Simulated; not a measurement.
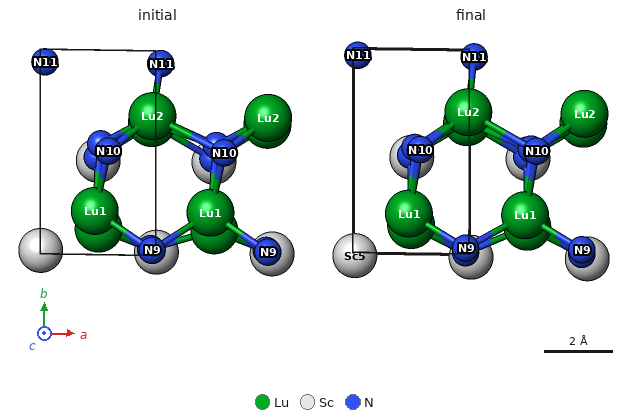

The structure of solid Lu₂ScN₃ (a generated structure, set up in P1) (coarse preliminary run) before (left) and after (right) a relaxation, at one scale.

Style: ball-and-stick. Shown: the cell of the calculation, repeated 2 × 1 × 1 with one cell outlined, along the c axis.

These are results of DFT PBE, scalar-relativistic, plane waves, PAW, not measurements.

Input file:
```yaml
crystal:
  lattice:
    - [3.4096930356, -0.0264661516, 0.0449751104]
    - [-0.0458407192, 6.028619656, -0.0199923242]
    - [0.1185357681, -0.030421445, 9.0224448314]
  atoms:
    - { symbol: Lu, position: [0.4729127907, 0.2133887526, 0.6624164813] }
    - { symbol: Lu, position: [0.971727504, 0.6808377054, 0.6519871566] }
    - { symbol: Lu, position: [0.5056406963, 0.1272031267, 0.3359660437] }
    - { symbol: Lu, position: [0.9654022219, 0.6469955256, 0.3298571911] }
    - { symbol: Sc, position: [1.0058845997, 0.0164686377, 1.0188100143] }
    - { symbol: Sc, position: [0.5029277515, 0.4605003483, 0.0066584029] }
    - { symbol: "N", position: [0.9545375803, 0.0331819574, 0.2019120271] }
    - { symbol: "N", position: [0.4941934771, 0.4765932668, 0.2211338014] }
    - { symbol: "N", position: [0.9688761028, 0.0248002551, 0.7717250184] }
    - { symbol: "N", position: [0.5909890785, 0.5069182158, 0.7808572557] }
    - { symbol: "N", position: [1.0424968998, -0.0618006752, 0.5030592126] }
    - { symbol: "N", position: [0.5244112974, 0.5415795505, 0.515617395] }
basis:
  ecutwfc: 420
kpoints:
  mp_grid: { grid: [6, 4, 4] }
hamiltonian:
  xc: pbe
scf:
  occupations: { method: gaussian, width: 0.2 }
  lower_state_search: "off"
output:
  forces: true
  stress: true
  eigenvalues: true
relax:
  adjacent_minimum: "off"
  f_tol: 0.025
  max_steps: 60
  cell: { stress_tol: 0.25 }
```

Run as
```bash
dft run input.yaml --threads 1 --pin off --max-ram 2560MiB --backend cpu --events-out ev --progress --plain --runs-dir out
```

**What changed between the two?**

The run was cut off at its time limit before the relaxation converged, so the last structure is only a point on the way. After 1 geometry step the energy has fallen by 238 meV per atom. Largest force component: 9.3 eV/Å at the start, 4.4 eV/Å at the end. Pressure: 11.27 GPa at the start and 2.63 GPa at the end. N11 moves most relative to the cell: 0.20 Å along [−1 3 −1]. By element the largest moves are N 0.20 Å, Sc 0.18 Å, Lu 0.17 Å. Cell: a 3.410 → 3.425 Å (+0.4 %), b 6.029 → 6.028 Å (0.0 %), c 9.023 → 9.199 Å (+1.9 %), α 90.4° → 89.9°, β 88.5° → 88.9°, γ 90.9° → 90.7°. Volume +2.4 %. Some distances before and after: Lu1–Lu3 2.987 → 3.210 Å, Sc5–Sc6 3.206 → 3.425 Å, Sc5–Sc6 (another image) 3.147 → 3.349 Å, Lu1–Lu2 3.270 → 3.465 Å. Bond angles that change, for instance: N11–Lu1–N12 104.1° → 93.0°, Lu1–N11–Lu2 99.6° → 88.6°, Lu1–N11–Lu3 115.7° → 124.6°. The space group stays P1 (No. 1).

The PBE cell relaxation behind this (12 atoms in its input) was stopped at its time limit after 8.9 min of wall time on one thread of Arm Neoverse V1, with a peak memory of 0.93 GiB. The host was shared with other jobs. The program was a development build.
